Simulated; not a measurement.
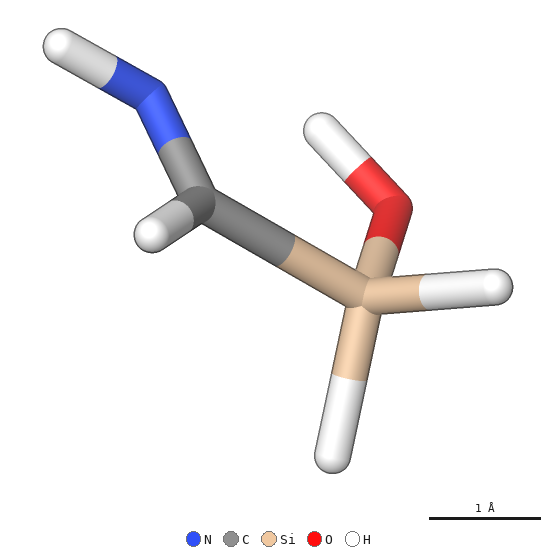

The picture shows the input geometry.

The calculation was set up as follows.

```yaml
crystal:
  periodic: [false, false, false]
  atoms:
    - {symbol: N, position_ang: [-0.889859, 0.806433, -1.014057]}
    - {symbol: C, position_ang: [0.300396, 0.706234, -0.578918]}
    - {symbol: Si, position_ang: [0.533441, -0.636969, 0.735215]}
    - {symbol: O, position_ang: [-0.954958, -1.292852, 0.915528]}
    - {symbol: H, position_ang: [-0.996371, 1.535429, -1.721391]}
    - {symbol: H, position_ang: [1.112831, 1.350315, -0.943121]}
    - {symbol: H, position_ang: [1.033324, -0.029812, 1.996825]}
    - {symbol: H, position_ang: [1.531093, -1.635285, 0.268134]}
    - {symbol: H, position_ang: [-1.581499, -0.849794, 0.324586]}
basis:
  gaussian: {orbitals: "6-31G*"}
hamiltonian: {xc: {name: PBE}}
md: {timestep: 1 fs, n_steps: 50, ensemble: nve, temperature: 300, initial_velocities: maxwell_boltzmann, seed: 94}
```

Command:

```sh
dft run in.yaml --threads 2 --pin off --events-out ev --progress --plain --max-ram 4352MiB
```

Result (its end):

```
mean field -12522.85200745 eV, -460.2063229800 hartree, gradient 2.0e-5 eV, S^2 0.000000; 1 other end points of the search recorded, 0 dependent functions left out
the calculation of the forces begins
reference -12522.85203804 eV, -460.2063241041 hartree; 20, 20 occupied and 54, 54 virtual orbitals, 908 factors
md step    50: t =    50.00 fs  T =   176.9 K  F+E_penalty+E_count = -12522.85200745 eV  E_kin = 0.160038 eV  conserved = -12522.69196978 eV  (28 SCF iters)
Total energy: -12522.85203804 eV, -460.2063241041 hartree
Atom 0 at    -0.916894     0.834390    -0.980088 Å, force     1.817794    -1.318365     1.504833 eV/Å
Atom 1 at     0.353385     0.663233    -0.617596 Å, force    -2.184824     1.333146    -1.364362 eV/Å
Atom 2 at     0.522629    -0.613746     0.744368 Å, force     1.615769    -1.158102     0.239981 eV/Å
Atom 3 at    -0.950793    -1.329978     0.895390 Å, force    -0.734984     0.049463    -0.096008 eV/Å
Atom 4 at    -1.019809     1.549846    -1.687029 Å, force    -0.010124     0.709943    -0.716654 eV/Å
Atom 5 at     1.116439     1.318144    -1.106994 Å, force     0.156641    -0.439575     0.385178 eV/Å
Atom 6 at     0.974590     0.039156     2.024126 Å, force     0.059508     0.096369    -0.114710 eV/Å
Atom 7 at     1.578565    -1.715347     0.366511 Å, force    -0.589976     0.823027     0.209847 eV/Å
Atom 8 at    -1.570986    -0.754839     0.381879 Å, force    -0.129805    -0.095906    -0.048104 eV/Å
Dipole moment:     0.204077     0.520386    -0.358593 e Å
```

The calculation finished and met its thresholds.

Run time: the calculation behind this (9 atoms in its input) took 60 s of wall time on 2 threads of Arm Neoverse V2. The host was shared with other jobs. The program was a development build.
